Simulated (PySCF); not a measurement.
## Electronic structure of C4H6F2OS in real space

```xyz
14

C    -2.3626   -0.2134    0.5452
C    -1.1182    0.1930   -0.1627
C    -0.0147    0.6443    0.4047
F     0.1377    0.8281    1.7276
S     1.4558    1.1604   -0.5546
O     1.0259    1.0963   -1.9473
C     2.3602   -0.4810   -0.3252
F     2.6455   -0.7046    0.9802
H    -2.2544   -0.0980    1.6203
H    -2.5961   -1.2523    0.3169
H    -3.1959    0.3969    0.2001
H    -1.1000    0.1212   -1.2415
H     1.7201   -1.2825   -0.7001
H     3.2959   -0.4189   -0.8858
```

Geometry: GFN2-xTB.

Level of theory: PySCF, PBE0/pcSseg-1, SCF density, gas phase, non-relativistic.

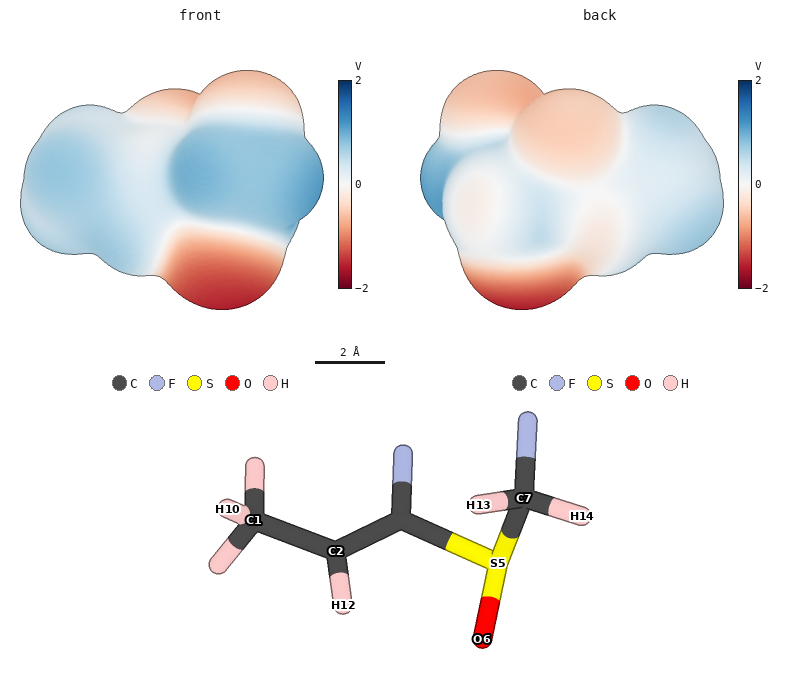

Figure 1. The molecular electrostatic potential painted on the density surface at 0.001 e/bohr³, seen from the front and from behind; the colour scale runs from red (negative) to blue (positive). The bare structure is drawn below in the same view.

Describe the electrostatic potential map.

Answer. The most negative region (about −1.6 V) lies over O6, the most positive (about +1.1 V) over S5, C7 and H14. O6 is a likely acceptor of a hydrogen bond.

What dipole moment does the calculation give?

Answer. Its dipole moment is 1.63 D.

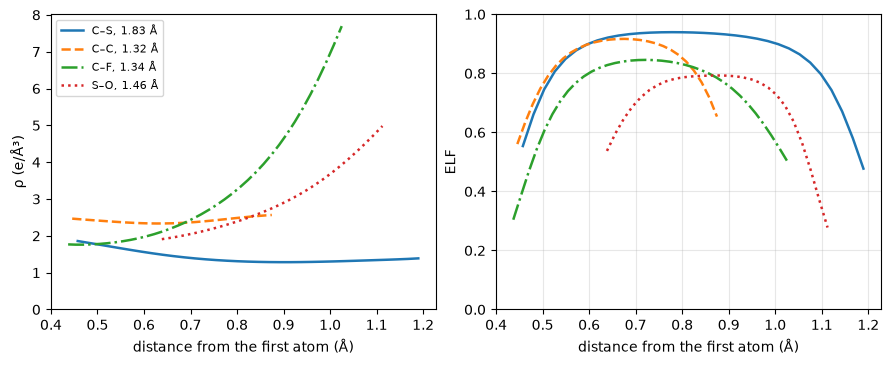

Figure 2. Electron density and electron localisation function along straight lines between neighbouring atoms. The curves leave out the atomic cores.

Compare the contacts.

Answer. C–S (1.83 Å): the density is about 1.3 e/Å³ at the midpoint; the ELF peaks at about 0.95 between the atoms, as expected for localised, covalent bonding.
C–C (1.32 Å): ρ is about 2.3 e/Å³ halfway; the ELF peaks at about 0.90 between the atoms; a short, multiple covalent bond.
C–F (1.34 Å): ρ at the midpoint is about 2.3 e/Å³, with its minimum of 1.8 e/Å³ about 0.5 Å from C; the ELF peaks at about 0.85 between the atoms; a polar covalent bond.
S–O (1.46 Å): the density is about 2.1 e/Å³ at the midpoint; the ELF peaks at about 0.80 between the atoms: a short, strongly polar bond.

Time and hardware: the PBE0/pcSseg-1 NMR shielding run behind this (14 atoms in its input) took 26 s on one thread of Arm Neoverse V2, with a peak memory of 0.77 GiB. The host was shared with other jobs, which can slow a run.
